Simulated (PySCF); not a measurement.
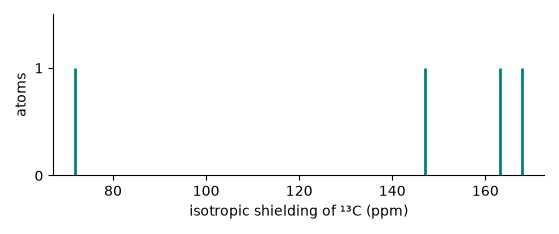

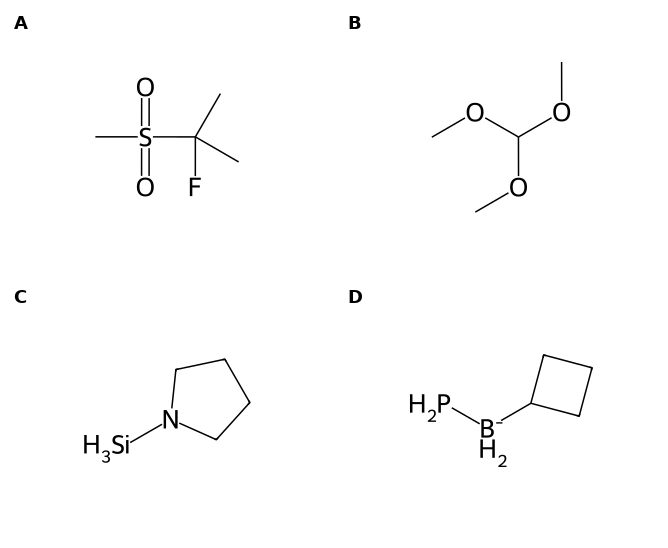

The sticks are computed shieldings of one of the molecules, for one fixed geometry (GFN2-xTB) with near-equal lines merged to their mean. Low shielding means a high chemical shift. Method: GIAO PBE0/pcSseg-1 NMR shielding, non-relativistic, gas phase (PySCF 2.14.0).

> Which molecule gives this pattern?

A, `CC(C)(F)S(C)(=O)=O`. Its 4 C atoms give lines at 71.9, 147.0, 163.3, 167.9 ppm.

The geometry is semi-empirical. Around B, P, Si such bond lengths and angles can be off by a tenth of an ångström or more and by several degrees, and values that hang on the shape move with them.

Timing: 4 timed runs behind this (PBE0/pcSseg-1 NMR shielding; inputs of 17 atoms) took 18 to 27 s of wall time each, on one thread (processor not recorded).
